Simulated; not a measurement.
## Changed inputs in constrained RPA: RuS2 (1T sheet)

What does U in RuS2 (1T sheet) depend on besides the window?

Method: constrained RPA on PBE, plane waves, PAW.

## Step 1: The starting structure

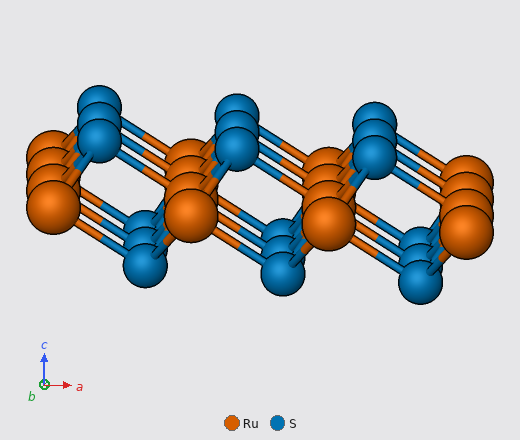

Start, viewed nearly edge on; ruthenium orange, sulfur blue. 3×3×1 cells are drawn. Some periodic images of atoms are drawn too.

The cell holds 3 atoms: 1 Ru and 2 S. Its edges and angles: a = 3.464 Å, b = 3.464 Å, c = 29.617 Å, α = 90.0°, β = 90.0°, γ = 120.0°. Vacuum lies along c.

The structure was relaxed with PBE. The structure was generated from a model, not taken from a measurement. The runs that relaxed it are not among those shown. The program's search for lower electronic states was switched off, so nothing shows that the state found is the lowest. The default PAW set here is soft_2. Its files were made with PBE. The Coulomb interaction is cut off across the vacuum.

## Step 2: Base: Ru t2g + anion p, bands v8 to c1, 6×6×1 mesh, medium accuracy

Constrained RPA screens the interaction with every transition except those inside the target bands, which a later many-body model would treat itself.

input.yaml reads:

```yaml
crystal:
  lattice:
    - [0.0, 2.44906665, 2.44906665]
    - [2.44906665, -2.44906665, 0.0]
    - [17.09949059, 17.09949059, -17.09949059]
  atoms:
    - { symbol: Ru, position: [0.0, 0.0, 0.3192165679] }
    - { symbol: S, position: [0.3333333333, 0.6666666667, 0.3623002021] }
    - { symbol: S, position: [0.6666666667, 0.3333333333, 0.2761329337] }
  periodic: [true, true, false]
kpoints:
  mp_grid: { grid: [9, 9, 1] }
hamiltonian:
  xc: pbe
scf:
  occupations: { method: gaussian, width: 0.08 }
  n_extra_bands: 19
  max_iter: 150
  lower_state_search: "off"
output:
  crpa:
    kmesh: [6, 6, 1]
    target_bands: [v8, c1]
    projections:
      - { species: Ru, l: d, shell: 4, orbitals: [dxz, dyz, dxy] }
      - { species: S, l: p, shell: 3 }
  local_orbitals:
    kmesh: [12, 12, 1]
    orbitals:
      - { species: Ru, l: d, shell: 4, orbitals: [dxz, dyz, dxy] }
      - { species: S, l: p, shell: 3 }
    window: { bands: [v8, c1] }
    seedname: lo
```

On the command line:

```
$ dft run input.yaml --threads 8 --pin off --max-ram 14745MiB --backend cpu --events-out ev --progress --plain --runs-dir out
```

Numbers of over 12 decimals in the logs are rounded to 6 here.

What it wrote:

```text
scf.n_extra_bands = 19 over 14 filled bands (N_el = 28.0): the run solves 33 bands
Engine: dft, aarch64-unknown-linux-gnu
Pseudopotentials: kind: paw
Pseudopotential: Ru, paw, valence charge 16, recommended cutoff 420 eV (normal), Ru.paw
Pseudopotential: S, paw, valence charge 6, recommended cutoff 420 eV (normal), S.paw
Functional definition: PBE
  parameter kappa = 0.804
  parameter beta = 0.066725
  exchange = pbe_x(kappa = kappa, mu = beta*pi^2/3)
  correlation = pbe_c(beta = beta)
Crystal: 3 atoms, lattice volume = 307.685 Å³
Basis set: ecut = 420 eV, 6009 PW (Γ)
Bands: 33, of which v1, the nominal top of the filled ones, is band 14 counted from 1 (13 counted from 0)
Symmetry: 12 space group operations
Space group: P-3m1 (ITA 164), of the structure as read, at distance tolerance 6.8e-5 Å
k-points: 12 of 81
Non-local potential: Ru, projectors of the file, l = 0: 3, l = 1: 2, l = 2: 2, l = 3: 1
Non-local potential: S, projectors of the file, l = 0: 2, l = 1: 2, l = 2: 2
PAW form: soft (Blöchl's): semilocal exchange-correlation on the pseudo side does not see the compensation charge
PAW one-centre angular grid: Ru, 590 points (default); XC on 64 Gauss nodes
PAW one-centre angular grid: S, 110 points (default); XC on 64 Gauss nodes
Initial density: superposition of atomic densities (neutral atoms: chi_scale 0, normalization atom), corrected by the library's trained network
Initial wavefunctions: pseudopotential atomic-orbital guess
Functional: x = pbe(κ = 0.804, μ = 0.219515), c = pbe(β = 0.066725)
SCF iter   1: F=—  HF=-7683.227229 eV  |F-HF|=—  |Δ(HF+E_count)|=         —  Δρ=1.66e-3  dr2=1.23e-2  ethr=1.77e-3  ⟨swp⟩=11.0  Hψ=3057  notcnv=0  defer=114
preconditioner: auto → LDOS  [insulator: Δε(μ)=0.128 eV  Ē_g=13.196 eV  σ=0.080 eV  W_gap=0.55  n_scr=16 (ndim 8)  ℏωp=9.5 eV  f_vac=0.784  D(μ)=6.53/eV (n_scr^D=18)  ε∞_Penn≈1.5  β→1.0]
SCF iter   2: F=—  HF=-7683.227506 eV  |F-HF|=—  |Δ(HF+E_count)|=   2.77e-4  Δρ=1.14e-3  dr2=2.46e-3  ethr=4.40e-5  ⟨swp⟩=3.8  Hψ=888  notcnv=0  defer=139
SCF iter   3: F=—  HF=-7683.227131 eV  |F-HF|=—  |Δ(HF+E_count)|=   3.75e-4  Δρ=3.81e-4  dr2=8.10e-4  ethr=8.79e-6  ⟨swp⟩=3.2  Hψ=566  notcnv=0  defer=139
SCF iter   4: F=—  HF=-7683.227225 eV  |F-HF|=—  |Δ(HF+E_count)|=   9.41e-5  Δρ=2.60e-4  dr2=4.11e-4  ethr=2.89e-6  ⟨swp⟩=1.2  Hψ=290  notcnv=0  defer=139
SCF iter   5: F=—  HF=-7683.227232 eV  |F-HF|=—  |Δ(HF+E_count)|=   6.88e-6  Δρ=7.84e-5  dr2=3.40e-5  ethr=1.47e-6  ⟨swp⟩=1.8  Hψ=313  notcnv=0  defer=139
SCF iter   6: F=—  HF=-7683.227256 eV  |F-HF|=—  |Δ(HF+E_count)|=   2.37e-5  Δρ=1.80e-5  dr2=7.28e-7  ethr=1.21e-7  ⟨swp⟩=2.6  Hψ=489  notcnv=0  defer=139
[...]
cRPA screening: q 26/36 (q-point 12)
cRPA screening: q 28/36 (q-point 15)
cRPA screening: q 30/36 (q-point 16)
cRPA screening: q 34/36 (q-point 17)
cRPA screening: q 36/36 (q-point 22)
SCF converged after 7 iterations
Free energy (F): -7683.227259 eV
Harris-Foulkes:  -7683.227259 eV  (|F-HF|=3.36e-7)
Internal energy: -7683.206239 eV  (E = F + TS)
E sigma→0 (E₀):  -7683.216749 eV
Entropy (-TS):   -0.021019 eV (-7.006 meV/atom)
Fermi energy:    -5.584842 eV
--- Per-component energies (eV) ---
  E_band       = -658.037586
  E_kinetic    = 725.851067
  E_local      = -45038.070878  (includes V_loc(G=0)·N_el)
  E_nonlocal   = 401.367251
  E_hartree    = 21948.164814
  E_xc         = -382.928697
  E_vxc        = -411.621578  (∫ρ·V_xc dr)
  E_paw        = -4661.599051  (= ΣΔE_a)
  E_vpaw       = -231.917925  (= ΣTr[D̂ρ^β])
  E_aug_tail   = -0.000180  (compensation charges beyond the density's cutoff)
  E_ewald      = 19324.009436
  E_smearing   = -0.021019  (= −TS)
  E_closure    = -0.000000  (closes the sum)
  Σ components = -7683.227259   (vs F -7683.227259, Δ=0.00e0)
--- Band table (eV; the first three rows and the last of 12) ---
  k-point 0: bands = [... 10 lower, -7.3967, -6.9531, -6.0739, -6.0739, -5.7124, -2.2320, -2.2320, -0.5737, ... 15 higher]
  k-point 1: bands = [... 10 lower, -7.6930, -6.6891, -6.4724, -5.7937, -5.3638, -2.8705, -2.4143, -0.3191, ... 15 higher]
  k-point 2: bands = [... 10 lower, -8.0604, -6.7621, -6.4321, -5.5624, -5.2351, -3.5050, -2.6427, 0.2703, ... 15 higher]
  k-point 11: bands = [... 10 lower, -8.8312, -8.2883, -6.8609, -5.5672, -5.5672, -3.1511, -3.1511, 2.1100, ... 15 higher]
  the weakly bound empty levels are not read free of the cell's end (no_gap_told)
--- cRPA (band scheme, projected local orbitals): target bands 7..15 (1-based), 9 Wannier function(s), 6×6×1 mesh, 30 bands' worth read of 35 solved, ecut_chi 136.0 eV, v(q+G=0) probe_charge, pair densities all_electron ---
  χ-basis size per q: N_G = 1095..1143
  window electrons = 16.0000, filled by tetrahedron_uncorrected; constrained ε̄⁻¹(q = 0, 0) head = 0.617352; min gauge Gram eig = 0.3245
  Kanamori averages over each shell's own Wannier functions (sites counted from 0, functions from 1):
  Each shell's averages of U are screened by what lies outside the whole window alone: parameters of one model of all the shells.
    Site 0, 4D, 3 of 5 d orbitals (Wannier functions 1, 2, 3; wannier90's mr 2, 3, 5):
      screened: U = 4.0293 eV, U' = 3.1359 eV, J = 0.4340 eV
      screened, to within: U = 1.4e-2 eV, U' = 1.4e-2 eV, J = 7.2e-4 eV
      bare: V = 15.1552 eV, V' = 13.9240 eV, J = 0.6020 eV
    Site 1, 3P, 3 of 3 p orbitals (Wannier functions 4, 5, 6; wannier90's mr 1, 2, 3):
      screened: U = 3.8013 eV, U' = 2.9079 eV, J = 0.3386 eV
      screened, to within: U = 6.3e-3 eV, U' = 6.3e-3 eV, J = 6.9e-4 eV
      bare: V = 11.4896 eV, V' = 9.8241 eV, J = 0.5645 eV
    Site 2, 3P, 3 of 3 p orbitals (Wannier functions 7, 8, 9; wannier90's mr 1, 2, 3):
      screened: U = 3.8013 eV, U' = 2.9079 eV, J = 0.3386 eV
      screened, to within: U = 6.3e-3 eV, U' = 6.3e-3 eV, J = 6.9e-4 eV
      bare: V = 11.4896 eV, V' = 9.8241 eV, J = 0.5645 eV
  Hermiticity witness max|P − P†| over intra, direct and exchange elements: 1.42e-14 eV (screened), 8.92e-16 eV (bare)
  Reality witness max|Im| over intra, direct and exchange elements: 4.68e-12 eV (screened), 1.12e-11 eV (bare)
```

The job ended after 2.8 min (8 threads of Arm Neoverse V1, shared host; peak memory 2.7 GiB; 21 min of CPU time).

Numbers from this step:

| Quantity | Value |
| --- | --- |
| U | 4.029 eV |
| U prime (inter-orbital) | 3.136 eV |
| J | 0.4340 eV |
| bare V | 15.16 eV |
| bare J | 0.6020 eV |
| stated bound on U | 0.01302 eV |
| U over bare V | 0.2659 |
| electrons in the window | 16.00 |
| head of the constrained inverse dielectric matrix | 0.6174 |
| least eigenvalue of the projection's overlap | 0.3245 |
| target functions | 9 |
| bands in the sums | 30 |
| r.m.s. miss of the model bands | 6.33e-4 eV |
| width of the target bands | 6.447 eV |
| weight of the projected orbitals in the window | 0.9551 |

On the Ru t2g shell, screening brings the on-site interaction from 15.2 eV down to U = 4.03 eV.

## Step 3: Changed: 9×9×1 mesh

Changes to input.yaml since step 2:

```diff
@@ -21,3 +21,3 @@
   crpa:
-    kmesh: [6, 6, 1]
+    kmesh: [9, 9, 1]
     target_bands: [v8, c1]
@@ -26,8 +26 @@
       - { species: S, l: p, shell: 3 }
-  local_orbitals:
-    kmesh: [12, 12, 1]
-    orbitals:
-      - { species: Ru, l: d, shell: 4, orbitals: [dxz, dyz, dxy] }
-      - { species: S, l: p, shell: 3 }
-    window: { bands: [v8, c1] }
-    seedname: lo
```

What it wrote:

```text
[...]
Crystal: 3 atoms, lattice volume = 307.685 Å³
Basis set: ecut = 420 eV, 6009 PW (Γ)
Bands: 33, of which v1, the nominal top of the filled ones, is band 14 counted from 1 (13 counted from 0)
Symmetry: 12 space group operations
[...]
k-points: 12 of 81
[...]
SCF iter   1: F=—  HF=-7683.227229 eV  |F-HF|=—  |Δ(HF+E_count)|=         —  Δρ=1.66e-3  dr2=1.23e-2  ethr=1.77e-3  ⟨swp⟩=11.0  Hψ=3057  notcnv=0  defer=114
[...]
SCF iter   7: F=-7683.227259 eV  HF=-7683.227259 eV  |F-HF|=3.36e-7  |Δ(HF+E_count)|=   2.61e-6  Δρ=4.68e-6  dr2=7.52e-8  ethr=3.57e-10  ⟨swp⟩=18.8  Hψ=3654  notcnv=0
SCF 1 converged in 7 iterations: F = -7683.227259 eV  dr2 = 7.52e-8
[...]
NSCF: frozen V_eff on 12 k-points
[...]
cRPA screening: q 1/81
cRPA screening: q 2/81
cRPA screening: q 6/81 (q-point 3)
cRPA screening: q 10/81 (q-point 4)
cRPA screening: q 14/81 (q-point 5)
[...]
k-point 11: bands = [... 10 lower, -8.8312, -8.2883, -6.8609, -5.5672, -5.5672, -3.1511, -3.1511, 2.1100, ... 15 higher]
  the weakly bound empty levels are not read free of the cell's end (no_gap_told)
[...]
χ-basis size per q: N_G = 1095..1143
[...]
Site 0, 4D, 3 of 5 d orbitals (Wannier functions 1, 2, 3; wannier90's mr 2, 3, 5):
      screened: U = 4.0285 eV, U' = 3.1357 eV, J = 0.4336 eV
      screened, to within: U = 1.3e-2 eV, U' = 1.3e-2 eV, J = 7.0e-4 eV
      bare: V = 15.1487 eV, V' = 13.9176 eV, J = 0.6019 eV
    Site 1, 3P, 3 of 3 p orbitals (Wannier functions 4, 5, 6; wannier90's mr 1, 2, 3):
      screened: U = 3.8045 eV, U' = 2.9102 eV, J = 0.3388 eV
      screened, to within: U = 5.9e-3 eV, U' = 5.9e-3 eV, J = 6.5e-4 eV
      bare: V = 11.4803 eV, V' = 9.8135 eV, J = 0.5645 eV
    Site 2, 3P, 3 of 3 p orbitals (Wannier functions 7, 8, 9; wannier90's mr 1, 2, 3):
      screened: U = 3.8045 eV, U' = 2.9102 eV, J = 0.3388 eV
      screened, to within: U = 5.9e-3 eV, U' = 5.9e-3 eV, J = 6.5e-4 eV
      bare: V = 11.4803 eV, V' = 9.8135 eV, J = 0.5645 eV
[...]
[key lines of the parts left out:]
SCF converged after 7 iterations
Free energy (F): -7683.227259 eV
Fermi energy:    -5.584842 eV
```

The job ended after 11 min (8 threads; peak memory 2.8 GiB).

Numbers from this step:

```
U                                                 : 4.029 eV
U prime (inter-orbital)                           : 3.136 eV
J                                                 : 0.4336 eV
bare V                                            : 15.15 eV
bare J                                            : 0.6019 eV
stated bound on U                                 : 0.01300 eV
U over bare V                                     : 0.2659
electrons in the window                           : 16.00
head of the constrained inverse dielectric matrix : 0.6321
least eigenvalue of the projection's overlap      : 0.3245
target functions                                  : 9
bands in the sums                                 : 30
width of the target bands                         : 6.447 eV
weight of the projected orbitals in the window    : 0.9551
```

On the Ru t2g shell, screening brings the on-site interaction from 15.1 eV down to U = 4.03 eV.

## Step 4: Changed: 3×3×1 mesh

Changes to input.yaml since step 3:

```diff
@@ -21,3 +21,3 @@
   crpa:
-    kmesh: [9, 9, 1]
+    kmesh: [3, 3, 1]
     target_bands: [v8, c1]
```

What it wrote:

```text
[...]
Crystal: 3 atoms, lattice volume = 307.685 Å³
Basis set: ecut = 420 eV, 6009 PW (Γ)
Bands: 33, of which v1, the nominal top of the filled ones, is band 14 counted from 1 (13 counted from 0)
Symmetry: 12 space group operations
[...]
k-points: 12 of 81
[...]
screened: U = 3.8571 eV, U' = 2.9709 eV, J = 0.3335 eV
      screened, to within: U = 7.4e-3 eV, U' = 7.4e-3 eV, J = 8.1e-4 eV
      bare: V = 11.5589 eV, V' = 9.9103 eV, J = 0.5578 eV
    Site 2, 3P, 3 of 3 p orbitals (Wannier functions 7, 8, 9; wannier90's mr 1, 2, 3):
      screened: U = 3.8571 eV, U' = 2.9709 eV, J = 0.3335 eV
      screened, to within: U = 7.4e-3 eV, U' = 7.4e-3 eV, J = 8.1e-4 eV
      bare: V = 11.5589 eV, V' = 9.9103 eV, J = 0.5578 eV
[...]
[key lines of the parts left out:]
SCF converged after 7 iterations
Free energy (F): -7683.227259 eV
Fermi energy:    -5.584842 eV
```

Run time: 26 s. Hardware: 8 threads; peak memory 2.5 GiB.

This step gave:

| Item | Value |
| --- | --- |
| U | 4.166 eV |
| U prime (inter-orbital) | 3.264 eV |
| J | 0.4389 eV |
| bare V | 15.26 eV |
| bare J | 0.6044 eV |
| stated bound on U | 0.01396 eV |
| U over bare V | 0.2730 |
| electrons in the window | 16 |
| head of the constrained inverse dielectric matrix | 0.6091 |
| least eigenvalue of the projection's overlap | 0.3245 |
| target functions | 9 |
| bands in the sums | 30 |
| width of the target bands | 6.447 eV |
| weight of the projected orbitals in the window | 0.9551 |

On the Ru t2g shell, screening brings the on-site interaction from 15.3 eV down to U = 4.17 eV.

## Step 5: Changed: sums over states

Changes to input.yaml since step 4:

```diff
@@ -21,3 +21,3 @@
   crpa:
-    kmesh: [3, 3, 1]
+    kmesh: [6, 6, 1]
     target_bands: [v8, c1]
@@ -26 +26,4 @@
       - { species: S, l: p, shell: 3 }
+    accuracy: sum_over_states
+    n_empty_bands: 56
+    ecut_chi: 136
```

What it wrote:

```text
[...]
Crystal: 3 atoms, lattice volume = 307.685 Å³
Basis set: ecut = 420 eV, 6009 PW (Γ)
Bands: 33, of which v1, the nominal top of the filled ones, is band 14 counted from 1 (13 counted from 0)
Symmetry: 12 space group operations
[...]
k-points: 12 of 81
[...]
screened: U = 4.1366 eV, U' = 3.1239 eV, J = 0.4838 eV
      bare: V = 15.1552 eV, V' = 13.9240 eV, J = 0.6020 eV
    Site 1, 3P, 3 of 3 p orbitals (Wannier functions 4, 5, 6; wannier90's mr 1, 2, 3):
      screened: U = 3.9768 eV, U' = 2.9446 eV, J = 0.3832 eV
      bare: V = 11.4896 eV, V' = 9.8241 eV, J = 0.5645 eV
    Site 2, 3P, 3 of 3 p orbitals (Wannier functions 7, 8, 9; wannier90's mr 1, 2, 3):
      screened: U = 3.9768 eV, U' = 2.9446 eV, J = 0.3832 eV
      bare: V = 11.4896 eV, V' = 9.8241 eV, J = 0.5645 eV
[...]
[key lines of the parts left out:]
SCF converged after 7 iterations
Free energy (F): -7683.227259 eV
Fermi energy:    -5.584842 eV
```

It took 28 s on 8 threads; peak memory 1 GiB.

This variant gives U = 4.14 eV against 4.03 eV. It is a finite sum over empty states with no bound on its error and stays out of the table below.

## Step 6: Changed: sums over states on smooth products

Changes to input.yaml since step 5:

```diff
@@ -27,3 +27,4 @@
     accuracy: sum_over_states
-    n_empty_bands: 56
+    pair_densities: pseudo
+    n_empty_bands: 28
     ecut_chi: 136
```

What it wrote:

```text
[...]
Crystal: 3 atoms, lattice volume = 307.685 Å³
Basis set: ecut = 420 eV, 6009 PW (Γ)
Bands: 33, of which v1, the nominal top of the filled ones, is band 14 counted from 1 (13 counted from 0)
Symmetry: 12 space group operations
[...]
k-points: 12 of 81
[...]
screened: U = 4.2795 eV, U' = 3.1827 eV, J = 0.5241 eV
      bare: V = 15.1552 eV, V' = 13.9240 eV, J = 0.6020 eV
    Site 1, 3P, 3 of 3 p orbitals (Wannier functions 4, 5, 6; wannier90's mr 1, 2, 3):
      screened: U = 4.1154 eV, U' = 3.0101 eV, J = 0.4130 eV
      bare: V = 11.4896 eV, V' = 9.8241 eV, J = 0.5645 eV
    Site 2, 3P, 3 of 3 p orbitals (Wannier functions 7, 8, 9; wannier90's mr 1, 2, 3):
      screened: U = 4.1154 eV, U' = 3.0101 eV, J = 0.4130 eV
      bare: V = 11.4896 eV, V' = 9.8241 eV, J = 0.5645 eV
[...]
[key lines of the parts left out:]
SCF converged after 7 iterations
Free energy (F): -7683.227259 eV
Fermi energy:    -5.584842 eV
```

Run time: 15 s. Hardware: 8 threads; peak memory 0.84 GiB; 1.7 min of CPU time.

This variant gives U = 4.28 eV against 4.03 eV. It is a finite sum over empty states with no bound on its error and stays out of the table below.

[end of part 1 of 2]

[Paths, hosts, dates, memory and timing lines, banners, echoed tables and standing remarks are left out of the program output.]

[Logs are printed without paths, hosts, clocks, repeated set-up lines and the standing remarks that a program may print on its own settings, such as how far it seeks lower states.]

[Runs of the session that timed out or met a known fault of the program may be left out.]

[Hosts, paths, dates, database ids (printed as entryN), source tags and the programs' standing remarks are cut or masked in the printed files.]
